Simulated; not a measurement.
**1T-GeF2 monolayer in a perpendicular field**

Wanted: the out-of-plane response of the 1T-GeF2 monolayer. A positive field points along +c.

Method: plane-wave DFT, r2SCAN-D4, built-in PAW (set soft_1); PAW set soft_1, in the first sound run; inputs show where later runs differ.

### Step 1. Set-up

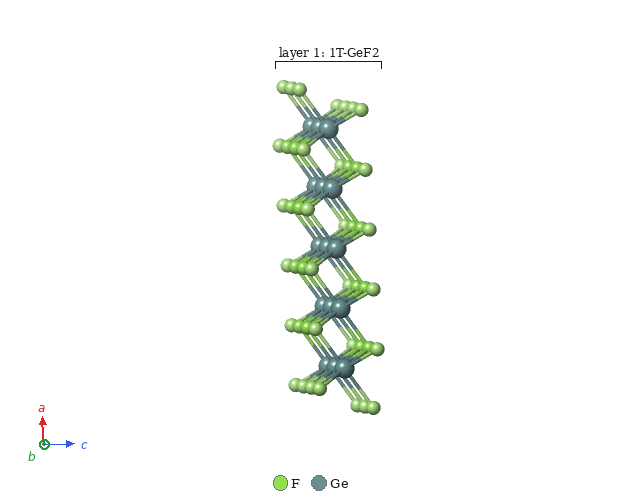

The cell as given, from the side, with the c axis across the page (fluorine green, germanium teal). 4×2×1 cells are drawn. Some periodic images of atoms are drawn too.

The cell holds 3 atoms: 2 F and 1 Ge. Cell: a = 2.413 Å, b = 2.413 Å, c = 35.151 Å, α = 90.0°, β = 90.0°, γ = 120.0°. Vacuum lies along c.

### Step 2. Relaxation

The starting cell is a guess, so the in-plane lattice and the atoms are relaxed first, with the slab cut off from its images along the normal.

The input, input.yaml:

```yaml
crystal:
  lattice:
    - [2.41304, 0.0, 0.0]
    - [-1.20652, 2.0897539403, 0.0]
    - [0.0, 0.0, 35.1513208612]
  atoms:
    - { symbol: F, position: [0.6666666667, 0.3333333333, 0.4708215679] }
    - { symbol: Ge, position: [0.0, 0.0, 0.5] }
    - { symbol: F, position: [0.3333333333, 0.6666666667, 0.5291784321] }
  periodic: [true, true, false]
kpoints:
  mp_grid: { grid: [18, 18, 1] }
hamiltonian:
  xc: r2scan
  dispersion: d4
  pseudopotentials: { kind: paw, paw: { folder: soft_1 } }
scf:
  occupations: { method: fermi_dirac, width: 0.05 }
  convergence: { dr2_threshold: 1.0e-09 }
relax:
  f_tol: 0.004
  max_steps: 90
  cell: {}
output:
  write_potential: true
  write_density: true
  volumetric_format: npy
```

Started as:

```
> dft run input.yaml --threads 4 --pin off --max-ram 6144MiB --backend cpu --events-out ev --progress --plain --runs-dir out
```

Numbers of over 12 decimals in the logs are rounded to 6 here.

The program printed:

```text
Warning: relax.cell: scf.convergence.dr2_threshold = 1e-9 eV is looser than the 2.06562725817e-10 eV advised for a relaxation that steers and ends on the stress (1e-10 eV for each atom of the cell: 3, times the square of relax.cell.stress_2d_tol = 0.05 N/m over 12.1 Å (the atoms' height at the walk's start and 5 Å past either face), 4.149e-2 GPa, over a crystal's default 0.05). What an SCF threshold leaves in a stress goes as its square root, and in the free energy as the threshold itself, and one threshold admits the most on a small cell: [figures from the program's tests cut] Set scf.convergence.dr2_threshold to 2.06562725817e-10 eV or tighter. [rest of the remark cut]
Engine: dft, aarch64-unknown-linux-gnu
Pseudopotentials: kind: paw
Pseudopotential: F, paw, valence charge 7, recommended cutoff 500 eV (meta_gga), soft_1/F.paw
Pseudopotential: Ge, paw, valence charge 14, recommended cutoff 500 eV (meta_gga), soft_1/Ge.paw
Functional definition: r2SCAN
  parameter k0 = 0.174
  parameter k1 = 0.065
  parameter a1 = 4.9479
  exchange = r2scan_x(k0 = k0, k1 = k1, a1 = a1)
  correlation = r2scan_c
Crystal: 3 atoms, lattice volume = 177.256 Å³
Basis set: ecut = 500 eV, 4611 PW (Γ), exchange–correlation on 72×72×1080 points (64 copies of the dense FFT grid, shifted against one another)
Bands: 18, of which v1, the nominal top of the filled ones, is band 14 counted from 1 (13 counted from 0)
Symmetry: 12 space group operations
Space group: P-3m1 (ITA 164), of the structure as read, at distance tolerance 5.6e-5 Å
k-points: 37 of 324
Non-local potential: F, projectors of the file, l = 0: 2, l = 1: 2, l = 2: 1
Non-local potential: Ge, projectors of the file, l = 0: 2, l = 1: 2, l = 2: 3, l = 3: 1
PAW form: soft (Blöchl's): semilocal exchange-correlation on the pseudo side does not see the compensation charge
PAW frozen core: F, regenerated for the run's functional (the file was generated under x = pbe(κ = 0.804, μ = 0.219515), c = pbe(β = 0.066725))
PAW frozen core: Ge, regenerated for the run's functional (the file was generated under x = pbe(κ = 0.804, μ = 0.219515), c = pbe(β = 0.066725))
PAW one-centre angular grid: F, 302 points (default); XC on 160 Gauss nodes
PAW one-centre angular grid: Ge, 590 points (default); XC on 160 Gauss nodes
Initial density: superposition of atomic densities (neutral atoms: chi_scale 0, normalization atom)
Initial wavefunctions: pseudopotential atomic-orbital guess
Functional: x = r2scan, c = r2scan; τ floored in thin density (d = 2e-4 eV/Å³)
SCF iter   1: F=—  HF=-5908.348542 eV  |F-HF|=—  |Δ(HF+E_count)|=         —  Δρ=6.46e-2  dr2=4.39e0  dr2_τ=7.30e-1  ethr=3.10e-3  ⟨swp⟩=17.7  Hψ=7945  notcnv=0  defer=2
preconditioner: auto → LDOS  [insulator: Δε(μ)=0.277 eV  Ē_g=27.020 eV  σ=0.050 eV  W_gap=0.88  n_scr=22 (ndim 8)  ℏωp=14.5 eV  f_vac=0.847  D(μ)=0.23/eV (n_scr^D=4)  ε∞_Penn≈1.3  β→1.0]
SCF iter   2: F=—  HF=-5911.052759 eV  |F-HF|=—  |Δ(HF+E_count)|=    2.70e0  Δρ=9.00e-2  dr2=1.48e2  dr2_τ=6.37e-1  ethr=3.10e-3  ⟨swp⟩=13.1  Hψ=10419  notcnv=0  defer=6  recentre
automatic band count: the SCF goes on with 22 bands, as 18 were too few: the levels above may hold too much charge
SCF iter   3: F=—  HF=-5907.429471 eV  |F-HF|=—  |Δ(HF+E_count)|=    3.62e0  Δρ=2.95e-2  dr2=1.12e0  dr2_τ=8.63e-2  ethr=3.10e-3  ⟨swp⟩=7.4  Hψ=3503  notcnv=0  defer=86
SCF iter   4: F=—  HF=-5907.208417 eV  |F-HF|=—  |Δ(HF+E_count)|=   2.21e-1  Δρ=2.36e-3  dr2=5.87e-2  dr2_τ=1.18e-3  ethr=3.10e-3  ⟨swp⟩=7.4  Hψ=3252  notcnv=0  defer=105
SCF iter   5: F=—  HF=-5907.207088 eV  |F-HF|=—  |Δ(HF+E_count)|=   1.33e-3  Δρ=9.96e-4  dr2=3.35e-2  dr2_τ=1.28e-4  ethr=2.10e-4  ⟨swp⟩=7.3  Hψ=2660  notcnv=0  defer=109
SCF iter   6: F=—  HF=-5907.199119 eV  |F-HF|=—  |Δ(HF+E_count)|=   7.97e-3  Δρ=7.63e-4  dr2=1.86e-2  dr2_τ=3.23e-5  ethr=1.20e-4  ⟨swp⟩=5.9  Hψ=1516  notcnv=0  defer=96
SCF iter   7: F=—  HF=-5907.191131 eV  |F-HF|=—  |Δ(HF+E_count)|=   7.99e-3  Δρ=4.05e-4  dr2=3.29e-3  dr2_τ=1.68e-5  ethr=6.65e-5  ⟨swp⟩=6.6  Hψ=1658  notcnv=0  defer=100
SCF iter   8: F=—  HF=-5907.198175 eV  |F-HF|=—  |Δ(HF+E_count)|=   7.04e-3  Δρ=9.52e-4  dr2=2.65e-2  dr2_τ=7.70e-5  ethr=1.17e-5  ⟨swp⟩=8.7  Hψ=2902  notcnv=0  defer=100  recentre
SCF iter   9: F=—  HF=-5907.191744 eV  |F-HF|=—  |Δ(HF+E_count)|=   6.43e-3  Δρ=5.88e-4  dr2=5.31e-3  dr2_τ=2.34e-5  ethr=1.17e-5  ⟨swp⟩=6.7  Hψ=2154  notcnv=0  defer=94
SCF iter  10: F=—  HF=-5907.190490 eV  |F-HF|=—  |Δ(HF+E_count)|=   1.25e-3  Δρ=2.40e-4  dr2=1.24e-3  dr2_τ=3.43e-6  ethr=1.17e-5  ⟨swp⟩=4.4  Hψ=1414  notcnv=0  defer=86
SCF iter  11: F=—  HF=-5907.190235 eV  |F-HF|=—  |Δ(HF+E_count)|=   2.55e-4  Δρ=1.11e-4  dr2=3.35e-4  dr2_τ=3.35e-7  ethr=4.45e-6  ⟨swp⟩=4.3  Hψ=1275  notcnv=0  defer=85
SCF iter  12: F=—  HF=-5907.190222 eV  |F-HF|=—  |Δ(HF+E_count)|=   1.34e-5  Δρ=8.76e-5  dr2=1.63e-5  dr2_τ=5.28e-7  ethr=1.20e-6  ⟨swp⟩=3.8  Hψ=1587  notcnv=0  defer=81
SCF iter  13: F=—  HF=-5907.190221 eV  |F-HF|=—  |Δ(HF+E_count)|=   5.09e-7  Δρ=5.89e-5  dr2=3.57e-5  dr2_τ=4.66e-7  ethr=5.81e-8  ⟨swp⟩=4.2  Hψ=2113  notcnv=0  defer=83
SCF iter  14: F=—  HF=-5907.190218 eV  |F-HF|=—  |Δ(HF+E_count)|=   3.12e-6  Δρ=1.97e-5  dr2=6.19e-6  dr2_τ=2.09e-8  ethr=5.81e-8  ⟨swp⟩=3.0  Hψ=1423  notcnv=0  defer=83
SCF iter  15: F=—  HF=-5907.190219 eV  |F-HF|=—  |Δ(HF+E_count)|=   1.42e-6  Δρ=3.17e-6  dr2=2.52e-7  dr2_τ=5.42e-10  ethr=2.21e-8  ⟨swp⟩=2.8  Hψ=1403  notcnv=0  defer=83
SCF iter  16: F=—  HF=-5907.190228 eV  |F-HF|=—  |Δ(HF+E_count)|=   8.56e-6  Δρ=1.22e-6  dr2=5.07e-8  dr2_τ=7.70e-11  ethr=8.99e-10  ⟨swp⟩=8.1  Hψ=2956  notcnv=0  defer=83
SCF iter  17: F=—  HF=-5907.190228 eV  |F-HF|=—  |Δ(HF+E_count)|=   7.47e-9  Δρ=7.10e-7  dr2=1.51e-8  dr2_τ=2.92e-11  ethr=1.81e-10  ⟨swp⟩=4.0  Hψ=1493  notcnv=2  defer=82
SCF iter  18: F=-5907.190228 eV  HF=-5907.190228 eV  |F-HF|=7.48e-10  |Δ(HF+E_count)|=   1.06e-8  Δρ=3.24e-7  dr2=1.52e-10  dr2_τ=8.44e-12  ethr=3.57e-12  ⟨swp⟩=16.2  Hψ=8761  notcnv=0
SCF 1 converged in 18 iterations: F = -5907.190228 eV  dr2 = 1.52e-10
  greatest PAW one-centre occupation: 1.000 electrons in one spin orbital (limit 2), on the Ge atom at site 1 (counted from 0), in its partial waves of l = 2
relax step   1: F+E_penalty+E_count = -5907.19022788 eV  Δ(F+E_penalty+E_count) = +0.000e0 eV  max|allowed force component| = 2.162e1 eV/Å  Δτ_max = 0.0000 Å  P = +134.519 N/m  Ω = 177.256 Å³  fix = [c, alpha, beta]  reactions: c +0.000 N/m  (18 SCF iters, accepted)
Crystal: 3 atoms, lattice volume = 194.990 Å³
[...]
relax step  14: F+E_penalty+E_count = -5922.08885126 eV  Δ(F+E_penalty+E_count) = -7.648e-3 eV  max|allowed force component| = 1.609e-2 eV/Å  Δτ_max = 0.0730 Å  P = -0.711 N/m  Ω = 393.972 Å³  energy of the carried Pulay correction = -8.705e-3 eV  fix = [c, alpha, beta]  reactions: c -0.000 N/m  (8 SCF iters, accepted)
relax step  15: F+E_penalty+E_count = -5922.09498487 eV  Δ(F+E_penalty+E_count) = -6.134e-3 eV  max|allowed force component| = 9.066e-3 eV/Å  Δτ_max = 0.0255 Å  P = -0.029 N/m  Ω = 384.715 Å³  energy of the carried Pulay correction = -8.027e-3 eV  fix = [c, alpha, beta]  reactions: c -0.000 N/m  (8 SCF iters, accepted)
relax step  16: F+E_penalty+E_count = -5922.09500262 eV  Δ(F+E_penalty+E_count) = -1.775e-5 eV  max|allowed force component| = 1.258e-3 eV/Å  Δτ_max = 0.0019 Å  P = -0.004 N/m  Ω = 384.735 Å³  energy of the carried Pulay correction = -8.028e-3 eV  fix = [c, alpha, beta]  reactions: c -0.000 N/m  (6 SCF iters, accepted)
relax step  17: F+E_penalty+E_count = -5922.10452276 eV  Δ(F+E_penalty+E_count) = -9.520e-3 eV  max|allowed force component| = 1.614e-3 eV/Å  Δτ_max = 0.0000 Å  P = +0.158 N/m  Ω = 384.735 Å³  fix = [c, alpha, beta]  reactions: c +0.000 N/m  stress off target by 1.58e-1 N/m on what of the cell is left free  SCF on the basis re-selected at this cell (its energy is not comparable with the rows above)  (8 SCF iters)
relax step  18: F+E_penalty+E_count = -5922.10469431 eV  Δ(F+E_penalty+E_count) = -1.715e-4 eV  max|allowed force component| = 8.457e-4 eV/Å  Δτ_max = 0.0060 Å  P = +0.045 N/m  Ω = 386.606 Å³  energy of the carried Pulay correction = -1.788e-4 eV  fix = [c, alpha, beta]  reactions: c +0.000 N/m  (7 SCF iters, accepted)
iter 1 solved again at ethr=1.53e-7 eV; its pass at ethr=3.10e-3 eV (dr2=4.29e-5 eV) is discarded
SCF iter   1: F=—  HF=-5922.104818 eV  |F-HF|=—  |Δ(HF+E_count)|=         —  Δρ=9.21e-6  dr2=2.74e-8  dr2_τ=8.03e-8  ethr=1.53e-7  ⟨swp⟩=5.2  Hψ=7869  notcnv=0
preconditioner: auto → Resta (q_TF=auto, 1.761 Å⁻¹)  ε∞=1.2  [insulator: Δε(μ)=2.864 eV  Ē_g=22.071 eV  σ=0.050 eV  W_gap=1.00  n_scr=18 (ndim 8)  ℏωp=10.0 eV  f_vac=0.864  D(μ)=0.00/eV (n_scr^D=0)  ε∞_Penn≈1.2  vacuum switching on, ρ_ref=3.5e-2 e/Å³]
SCF iter   2: F=—  HF=-5922.104858 eV  |F-HF|=—  |Δ(HF+E_count)|=   4.01e-5  Δρ=4.71e-6  dr2=1.45e-8  dr2_τ=1.40e-8  ethr=9.77e-11  ⟨swp⟩=3.9  Hψ=2306  notcnv=0
SCF iter   3: F=—  HF=-5922.104868 eV  |F-HF|=—  |Δ(HF+E_count)|=   1.01e-5  Δρ=2.44e-6  dr2=3.11e-9  dr2_τ=3.32e-9  ethr=5.18e-11  ⟨swp⟩=3.4  Hψ=1754  notcnv=0
iter 4 met the thresholds in force, and the SCF goes on: an eigenvalue changes by 7.46 meV, over its tolerance of 1.09 meV (output.eigenvalues, Limitations)
SCF iter   4: F=-5922.104874 eV  HF=-5922.104874 eV  |F-HF|=4.77e-8  |Δ(HF+E_count)|=   5.64e-6  Δρ=2.47e-7  dr2=5.17e-11  dr2_τ=4.15e-11  ethr=3.57e-12  ⟨swp⟩=14.0  Hψ=7021  notcnv=0
iter 5 met the thresholds in force, and the SCF goes on: an eigenvalue changes by 10.74 meV, over its tolerance of 1.02 meV (output.eigenvalues, Limitations)
SCF iter   5: F=-5922.104874 eV  HF=-5922.104874 eV  |F-HF|=3.28e-9  |Δ(HF+E_count)|=   4.45e-8  Δρ=1.08e-7  dr2=3.49e-11  dr2_τ=3.85e-12  ethr=1.00e-12  ⟨swp⟩=8.9  Hψ=5024  notcnv=0
Mixer restart at iter 5: flushing history
SCF iter   6: F=-5922.104874 eV  HF=-5922.104874 eV  |F-HF|=1.03e-10  |Δ(HF+E_count)|=   3.33e-9  Δρ=1.98e-7  dr2=9.90e-11  dr2_τ=5.43e-12  ethr=1.00e-12  ⟨swp⟩=9.8  Hψ=5135  notcnv=0
SCF 19 converged in 6 iterations: F = -5922.104874 eV  dr2 = 9.90e-11
relax step  19: F+E_penalty+E_count = -5922.10487396 eV  Δ(F+E_penalty+E_count) = -1.797e-4 eV  max|allowed force component| = 8.465e-4 eV/Å  Δτ_max = 0.0000 Å  P = +0.044 N/m  Ω = 386.606 Å³  fix = [c, alpha, beta]  reactions: c +0.000 N/m  stress off target by 4.36e-2 N/m on what of the cell is left free  SCF on the basis re-selected at this cell (its energy is not comparable with the rows above)  (6 SCF iters)
basis re-selected at this cell: Δ(F+E_penalty+E_count) = -1.797e-4 eV, ΔP = -0.001 N/m vs the last step (what re-selecting the basis moved, of the pressure what is left beyond the Pulay correction that the steps carried, after the strain that the cell walked since its last selection, with what the two solves' SCF thresholds leave and, on support functions, any second-order correction that the steps lacked; it is no m [...]
WARN: The output density's exchange-correlation potential varies sharply where the density is thin. Do not read a vacuum level from v_tot or v_xc, or from such a field of the output density. On a cell that repeats whose density bears no net charge and no dipole along the vacuum's axis use v_es (v_loc + v_h of the components); under efield.dipole_correction with no amplitude use v_es + v_field, which holds any externa [...]
SCF converged after 6 iterations
an eigenvalue changed by more than its tolerance at an iteration that met the thresholds in force, so the SCF went on 2 times, its first undamped step at iteration 5: the last check found none over its tolerance
Free energy (F): -5922.104874 eV
Harris-Foulkes:  -5922.104874 eV  (|F-HF|=1.03e-10)
Internal energy: -5922.104874 eV  (E = F + TS)
E sigma→0 (E₀):  -5922.104874 eV
Fermi energy:    -5.427518 eV
--- Per-component energies (eV) ---
  E_band       = -588.115123
  E_kinetic    = 486.230909
  E_local      = -53999.394221  (includes V_loc(G=0)·N_el)
  E_nonlocal   = 381.992375
  E_hartree    = 26623.975002
  E_xc         = -218.488776
  E_vxc        = -292.843783  (∫ρ·V_xc dr)
  E_paw        = -2428.472081  (= ΣΔE_a)
  E_vpaw       = -432.687756  (= ΣTr[D̂ρ^β])
  E_aug_tail   = 0.000580  (compensation charges beyond the density's cutoff)
  E_vtau       = 20.637170  (kinetic-family band-sum trace: ∫τ·v_τ [+ j·A + Jᵃ·Aᵃ] dr)
  E_ewald      = 23233.288816
  E_disp       = -0.088934  (pairwise vdW)
  E_core_change = -1.148544  (= ΣΔE_core)
  E_smearing   = -0.000000  (= −TS)
  E_closure    = 0.000000  (closes the sum)
  Σ components = -5922.104874   (vs F -5922.104874, Δ=0.00e0)
--- Forces (eV/Å), atoms counted from 1 ---
  atom   1  F      0.00000000     0.00000000     0.00084649
  atom   2  Ge     0.00000000    -0.00000000     0.00000000
  atom   3  F      0.00000000    -0.00000000    -0.00084649
  max |Σ_I F_I| component: 3.24e-17 eV/Å
--- 2D stress c σ (N/m, compression-positive) ---
        0.043612       0.000000      -0.000000
        0.000000       0.043612      -0.000000
       -0.000000      -0.000000       0.000000
  P = ½ c Tr σ = 0.0436 N/m
--- Band table (eV; the first three rows and the last of 37) ---
  k-point 0: bands = [... 10 lower, -10.7244, -10.7244, -10.1012, -9.0855, -4.0303, -0.0589 (-0.0670°), -0.0324 (-0.0323°), -0.0324 (-0.0323°), ... 4 higher]
  k-point 1: bands = [... 10 lower, -10.6829, -10.6585, -10.0803, -8.9976, -3.9709, -0.2354 (-0.2355°), -0.0047 (-0.0047°), 0.0630 (0.0399°), ... 4 higher]
  k-point 2: bands = [... 10 lower, -10.6625, -10.5747, -10.0373, -8.7670, -3.8019, -0.5337 (-0.5337°), 0.0740 (0.0740°), 0.2143 (0.1864°), ... 4 higher]
  k-point 36: bands = [... 10 lower, -11.1193, -10.0718, -10.0718, -6.8940, -1.5585, -0.6877, -0.6877, 4.0104 (4.0104°), ... 4 higher]
  ° read free of the cell's end (the report's vacuum.weakly_bound_levels)
--- Relaxed structure (16 steps of the walk, 16 accepted, 3 SCFs on fresh bases) ---
  F+E_penalty+E_count = -5922.10487396 eV   max|allowed force component| = 8.465e-4 eV/Å   (the final SCF, on the basis selected at the relaxed cell)
  cell:  # Å, volume = 386.6062 Å³
    - [3.563677, 0.0, 0]
    - [-1.781838, 3.086235, 0]
    - [0, 0, 35.1513208612]
  atoms:
    - { symbol: F, position: [0.666667, 0.333333, 0.472746] }
    - { symbol: Ge, position: [0, 0, 0.5] }
    - { symbol: F, position: [0.333333, 0.666667, 0.527254] }
```

It took 2.4 min on 4 threads of Arm Neoverse V1, shared host; peak memory 1.6 GiB; 9.5 min of CPU time.

The steps of the relaxation:

```tsv
step	energy less that of the first step (eV)	largest force component (eV/Å)	volume (Å³)
1	0.0000	21.6245	177.26
2	-8.6420	10.4731	194.99
3	-12.2106	3.4237	212.92
4	-13.2048	1.1615	232.33
5	-13.6762	0.1512	252.21
6	-13.9532	0.1890	273.80
7	-14.0675	0.0025	295.69
8	-14.0678	0.0090	298.17
9	-14.0679	0.0031	297.80
10*	-14.4066	0.0070	297.80
11	-14.6363	0.0558	321.22
12	-14.8014	0.1330	345.02
13	-14.8910	0.0071	369.59
14	-14.8986	0.0161	393.97
15	-14.9048	0.0091	384.72
16	-14.9048	0.0013	384.74
17*	-14.9143	0.0016	384.74
18	-14.9145	0.0008	386.61
19*	-14.9146	0.0008	386.61
```

Relaxation steps marked * repeat the geometry before them on a plane-wave basis chosen anew for their cell, so energy and pressure can jump there.

Forces are held to the 12 operations that the run works with; a distortion that breaks them can't arise in this run.

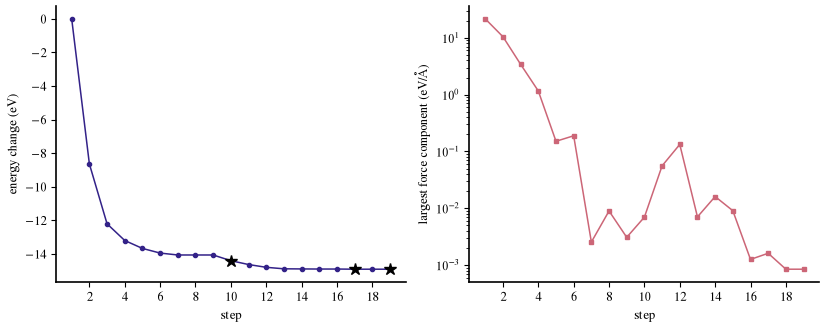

Energy and largest force along the relaxation. Stars mark steps on a basis chosen anew.

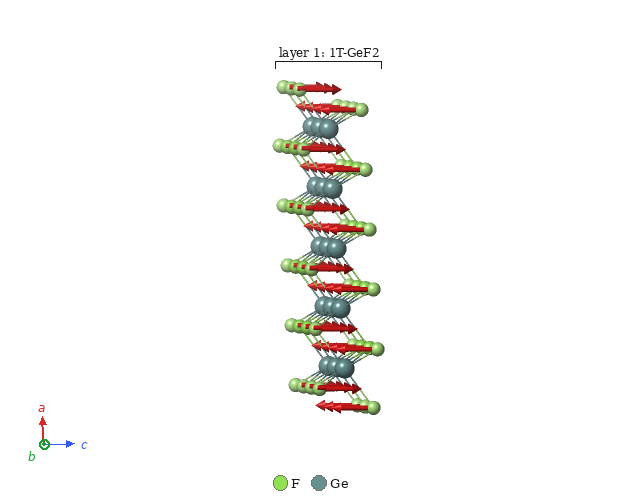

Displacements in the relaxation, exaggerated, measured against the changing cell; the longest in the cell stands for 0.07 Å. 4×2×1 cells are drawn. Some periodic images of atoms are drawn too.

```tsv
cell as run	before	after	change
a (Å)	2.413	3.564	+47.7 %
b (Å)	2.413	3.564	+47.7 %
```

The atoms that moved most (Å, along periodic axes as changes of fractional coordinates times the final cell, across vacuum about the mean position):

```tsv
atom	dx	dy	dz	length
F1	0.000	0.000	0.068	0.068
F3	0.000	0.000	-0.068	0.068
```

Final coordinates:

```xyz
3
Lattice="3.5637 0.0000 0.0000 -1.7818 3.0862 0.0000 0.0000 0.0000 35.1513" Properties=species:S:1:pos:R:3
F     1.7818    1.0287   16.6176
Ge    0.0000    0.0000   17.5757
F     0.0000    2.0575   18.5337
```

This step gave:

```
gap on the k-mesh : 2.864 eV
```

The lattice constant a goes from 2.413 to 3.564 Å.

(Part 1 of 4 ends here.)

[Logs are printed without paths, hosts, clocks, repeated set-up lines and the standing remarks that a program may print on its own settings, such as how far it seeks lower states.]

[Hosts, paths, dates, database ids (printed as entryN), source tags and the programs' standing remarks are cut or masked in the printed files.]

[Maps of the electrostatic potential energy from the program leave out the sawtooth potential of an applied field or a dipole correction, so their vacuum need not be flat; planar profiles and work functions include it.]
